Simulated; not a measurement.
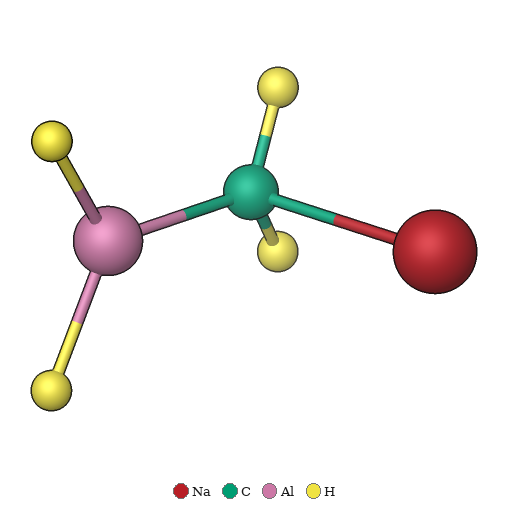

The picture shows a molecular structure as a ball-and-stick model. Every bond is drawn as one stick, whatever its order.

Identify the structure.

Formula CH4AlNa. As SMILES it reads `[Na][CH2][AlH2]`. This geometry has Cs symmetry. Coordination: 1 C tetrahedral; 1 Al trigonal planar.

The parts below concern this one geometry. Atoms keep their numbers from picture to picture. The computed structure is the end point of a PBE0-D4/def2-TZVP optimisation. No frequency run is at hand to confirm it as a minimum.

## Electronic properties

No frequency run is at hand to confirm it as a minimum. Method: RKS B3LYP-D4/def2-TZVPP.

Estimate the dispersion correction.

Answer. −17.9 kJ/mol.

## Charges

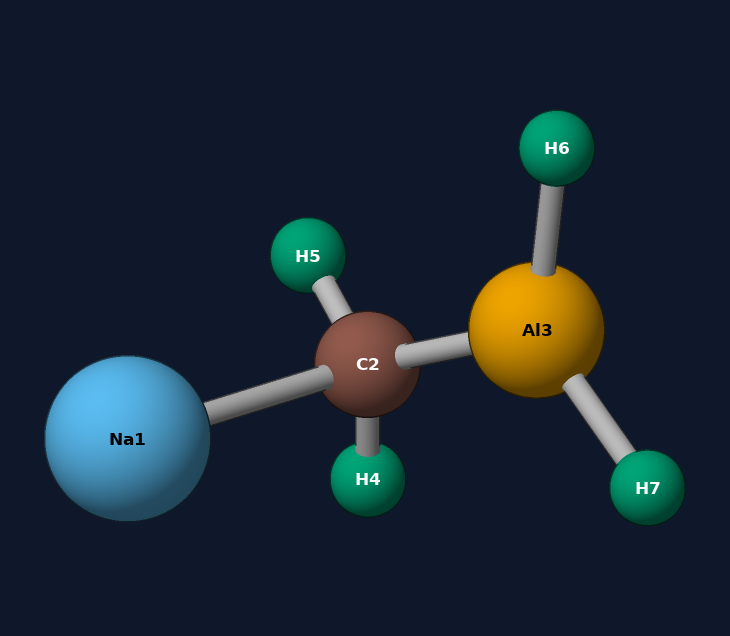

The questions are on Mulliken charges. No frequency run is at hand to confirm it as a minimum. Method: RKS PBE0-D4/def2-TZVP.

List the Mulliken charges.

```csv
atom,value (e)
Na1,0.60
C2,−0.88
Al3,0.28
H4,0.14
H5,0.14
H6,−0.14
H7,−0.14
```

## Dipole moment

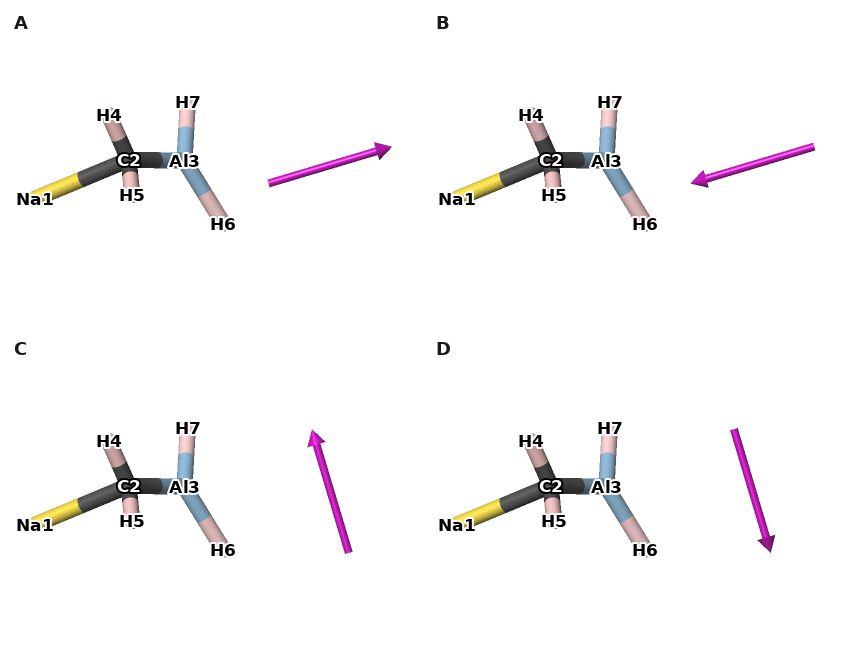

The same molecule four times, each with an arrow. No frequency run is at hand to confirm it as a minimum. Properties computed with RKS PBE0-D4/def2-TZVP.

Which arrow points along the dipole moment, from the negative to the positive end?

Answer. B. The dipole moment is 7.60 D; it points from the side of H6, H7 to the side of Na1 (the outermost atoms at the two ends).

Mulliken values depend strongly on the basis set and can even reverse the polarity of a bond.

Wall time of the runs with 7 atoms in the input: B3LYP-D4/def2-TZVPP, 2.1 s; PBE0-D4/def2-TZVP relaxation, 36 s. They ran on 2 threads of Intel Xeon Platinum 8488C. Launch command: `dft run in.yaml --threads 2 --pin off --events-out ev --progress --plain --max-ram 4352MiB`. Each time covers all that its run computed. The hosts were shared, and the program was a development build.
